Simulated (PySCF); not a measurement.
**C5H11NO (SMILES CC(C)CC(N)=O): density, localisation and related maps**

Input file:

```
{"job": {"kind": "nmr", "xc": "PBE0", "basis": "pcSseg-1", "pop": false}, "charge": 0, "multiplicity": 1}
C     -1.291411    -1.018456     0.169068
C     -0.509760     0.150822    -0.423582
C     -1.458322     1.271706    -0.838541
C      0.514626     0.677255     0.593857
C      1.582113    -0.340317     0.882431
N      2.300968    -0.719541    -0.301564
O      1.827533    -0.786765     1.970564
H     -1.854423    -0.694861     1.042133
H     -1.991096    -1.418203    -0.561416
H     -0.620562    -1.817665     0.475790
H      0.040896    -0.194378    -1.303626
H     -2.186753     0.902800    -1.556727
H     -1.995232     1.656142     0.026133
H     -0.910846     2.091757    -1.296999
H      0.020427     0.954598     1.525996
H      1.010847     1.553694     0.172044
H      2.229317    -1.727291    -0.423915
H      3.291678    -0.541298    -0.151645
```

Command:

```sh
OMP_NUM_THREADS=1 python ens_run.py task.json out
```

Geometry: GFN2-xTB.

These are results of PySCF 2.14.0, PBE0/pcSseg-1, SCF density, gas phase, non-relativistic, not measurements.

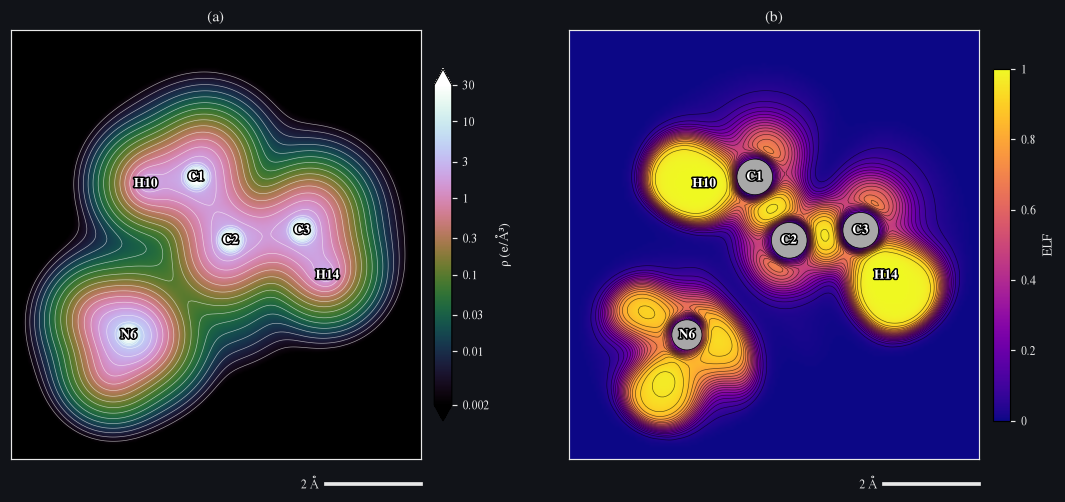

Figure 1. (a) electron density; (b) electron localisation function on the plane of atoms C2, C3 and H14. Grey discs cover the atomic cores in the ELF map.

### What does the map show?

- The section cuts through C, N and H sites.
- C–C (1.53 Å): ρ is about 1.6 e/Å³ halfway; the ELF peaks at about 0.95 between the atoms; a shared electron pair.
- C–H (1.09 Å): the density is about 2 e/Å³ at the midpoint; the ELF climbs to about 1 towards the hydrogen, as it does in any bond to H: a covalent bond by its length.
- The ELF also peaks beside N6, away from the bonds: lone-pair regions.

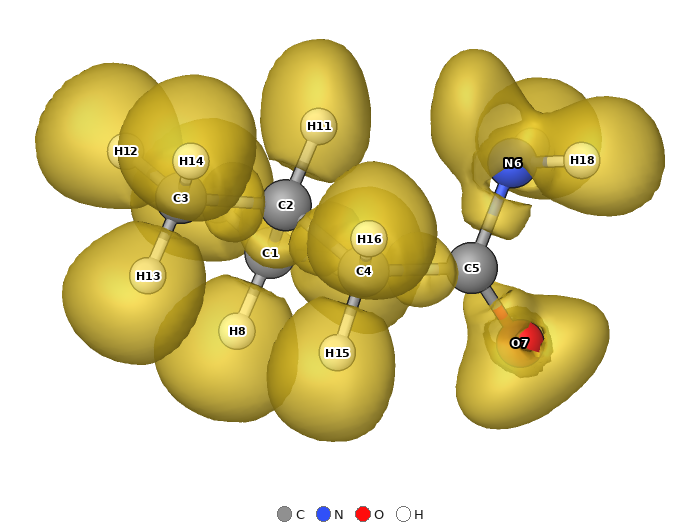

Figure 2. Isosurface of the electron localisation function at 0.75 (yellow), seen from one side. Only the valence region is drawn (cores and ρ < 0.01 e/Å³ removed).

### What do the ELF domains correspond to?

The ELF exceeds this value in four regions between bonded C–C atoms (shared pairs), nine regions around hydrogen nuclei, one region on O in which the atom's valence shell and bonds are merged and one joined region spread over several atoms (H, N), in which their bonds and any lone pairs are merged.


C–O (1.20 Å): the ELF peaks at about 0.85 between the atoms; a multiple bond. C–N (1.44 Å): the ELF peaks at about 0.95 between the atoms; localised, covalent bonding.

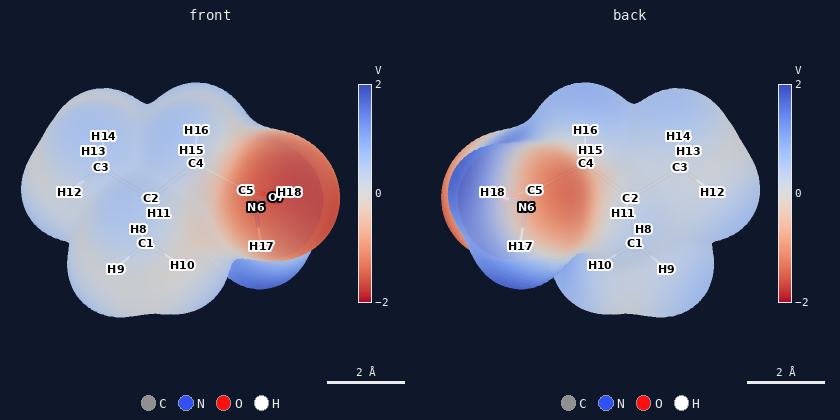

Figure 3. The electrostatic potential painted on the density surface at 0.002 e/bohr³, seen from the front and from behind; the colour scale runs from red (negative) to blue (positive).

### Where is the surface potential most negative and most positive?

The most negative region (about −1.7 V) lies over O7, the most positive (about +1.7 V) over H17 and H18. O7 is a likely acceptor of a hydrogen bond.

Time and hardware: the PBE0/pcSseg-1 NMR shielding run behind this (18 atoms in its input) took 23 s of wall time on one thread of Arm Neoverse V2, with a peak memory of 0.82 GiB. The host was shared with other jobs.
